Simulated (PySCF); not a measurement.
# C4H9BSi: what the fields show

```xyz
15

B    -1.8722   -0.9003   -0.8785
C    -0.5021   -0.3130   -0.4477
C    -0.1888    1.1065   -0.5757
C    -0.8465    1.9575   -1.3544
C     0.3800   -1.1299    0.1769
Si    2.0020   -0.6644    1.0140
H    -2.8482   -0.2601   -0.8002
H    -1.9451   -2.0189   -1.2128
H     0.6665    1.4563   -0.0087
H    -1.6890    1.6465   -1.9492
H    -0.5629    2.9941   -1.4294
H     0.1173   -2.1810    0.2232
H     2.5939   -1.8966    1.5401
H     2.9287   -0.0565    0.0537
H     1.7619    0.2678    2.1210
```

Geometry: GFN2-xTB.

Computed with CAM-B3LYP/def2-SVPD, SCF density, gas phase in PySCF 2.14.0.

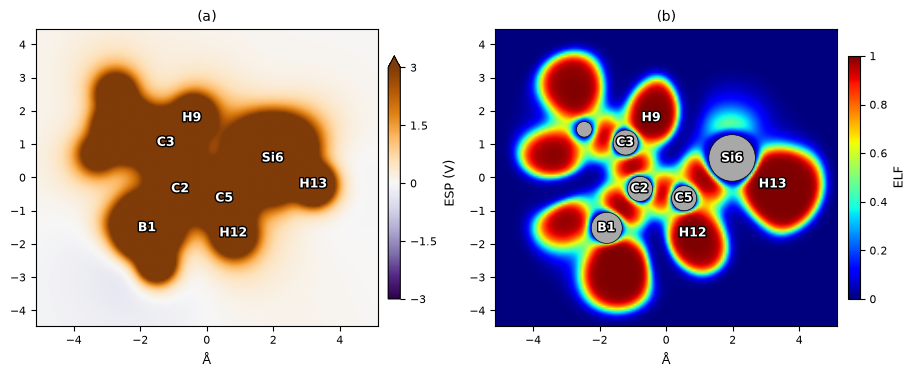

Figure 1. (a) electrostatic potential; (b) ELF on the plane of atoms C2, C5 and H12. Grey discs cover the atomic cores in the ELF map.

Q: Interpret the plot.

A:
- The section cuts through B, C, Si and H sites.
- C–C (1.35 Å): the ELF peaks at about 0.95 between the atoms; a covalent bond.
- C–B (1.55 Å): the ELF peaks at about 1 between the atoms (localised, covalent bonding).
- C–Si (1.88 Å): the ELF peaks at about 1 between the atoms; a covalent bond.
- C–H (1.08 Å): the ELF climbs to about 1 towards the hydrogen, as it does in any bond to H (an ordinary covalent bond to hydrogen).
- C–C (1.46 Å): the ELF peaks at about 0.95 between the atoms: a shared electron pair.
- The potential has no marked negative region in this plane.

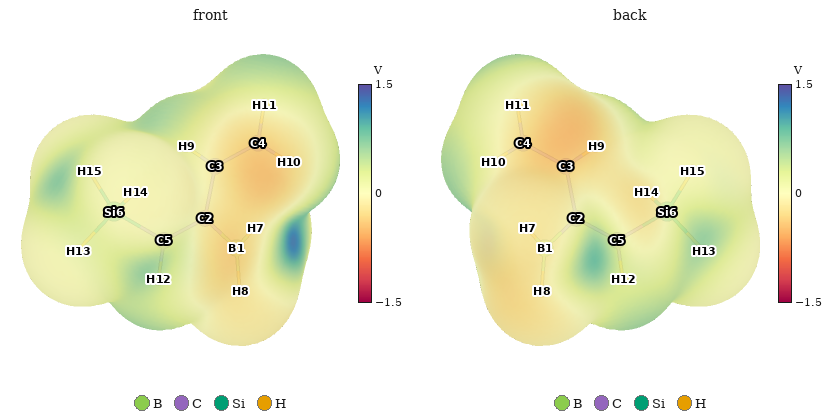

Figure 2. The molecular electrostatic potential painted on the density surface at 0.001 e/bohr³, seen from the front and from behind; red is negative and blue positive.

Q: Which sites attract a positive test charge, and which a negative one?

A: A positive charge is drawn to the negative regions and a negative charge to the positive ones. The most negative region (about −0.5 V) lies over the π face of C3 and C4, the most positive (about +1.1 V) over B1.

Timing: the TDDFT CAM-B3LYP/def2-SVPD run behind this (15 atoms in its input) needed 44 s of wall time on one thread of Arm Neoverse V1, with a peak memory of 0.9 GiB. The host was shared, so the time is rough.
